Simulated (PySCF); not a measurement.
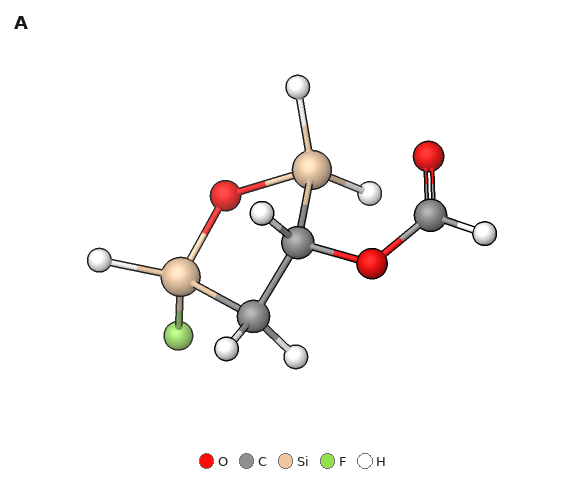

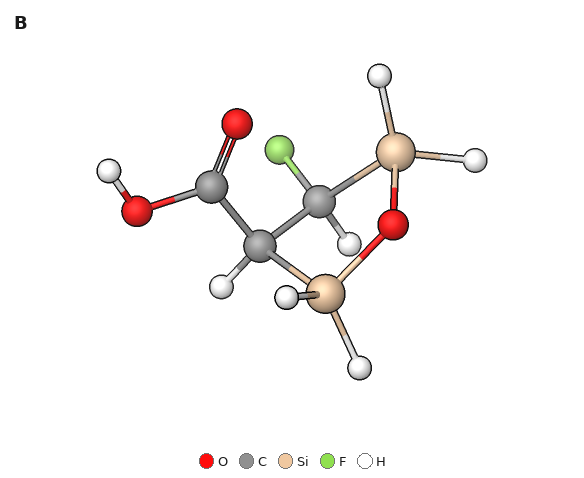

2 stationary structures of one formula. Geometries: GFN2-xTB. Electronic energies: PBE0/pcSseg-1 (PySCF 2.14.0), without zero-point energy. No frequency run is at hand to confirm each as a minimum. Each is one conformer, not always the lowest.

Which structure is the most stable?

A is lowest; B lies 180.7 kJ/mol above it. A is `O=CO[C@@H]1C[Si@H](F)O[SiH2]1`, B is `O=C(O)[C@@H]1[SiH2]O[SiH2][C@@H]1F`.

The geometry is semi-empirical. Around Si such bond lengths and angles can be off by a tenth of an ångström or more and by several degrees, and values that hang on the shape move with them.

Timing: of two timed runs behind this (PBE0/pcSseg-1 NMR shielding; inputs of 16 atoms), the shorter needed 41 s of wall time and the longer 52 s, on one thread of Arm Neoverse V1. The hosts were shared with other jobs, which can slow a run.
